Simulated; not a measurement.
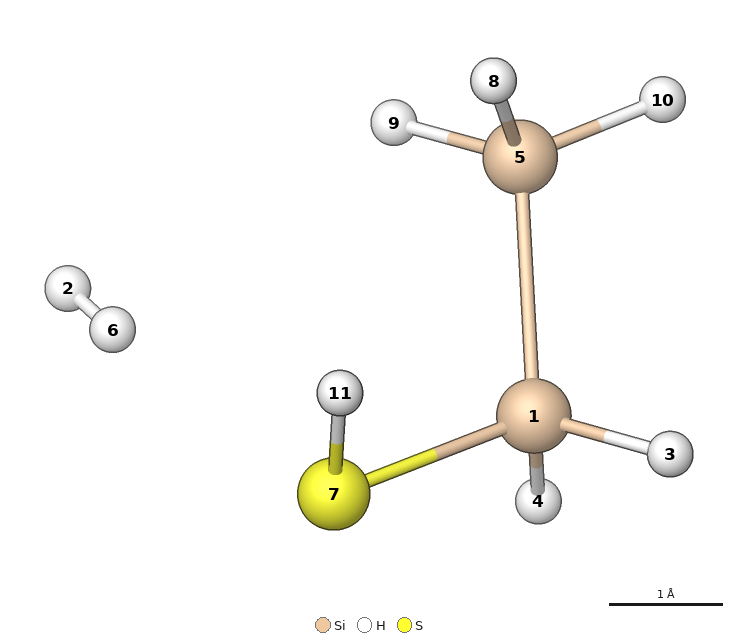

Atoms carry their numbers in the input. Computed geometry: PBE0-D4/def2-TZVP optimisation. No frequency run is at hand to confirm it as a minimum.

List the bonds and their lengths.

```json
{"bond": "Si1–H3", "length (Å)": "1.489"}
{"bond": "Si1–H4", "length (Å)": "1.486"}
{"bond": "Si1–Si5", "length (Å)": "2.338"}
{"bond": "Si1–S7", "length (Å)": "2.147"}
{"bond": "H2–H6", "length (Å)": "0.747"}
{"bond": "Si5–H8", "length (Å)": "1.489"}
{"bond": "Si5–H9", "length (Å)": "1.486"}
{"bond": "Si5–H10", "length (Å)": "1.488"}
{"bond": "S7–H11", "length (Å)": "1.344"}
```

A run of the PBE0-D4/def2-TZVP calculation behind this (11 atoms in its input) needed 43 s on 4 threads of Arm Neoverse V1. The host was shared, and the program was a development build.
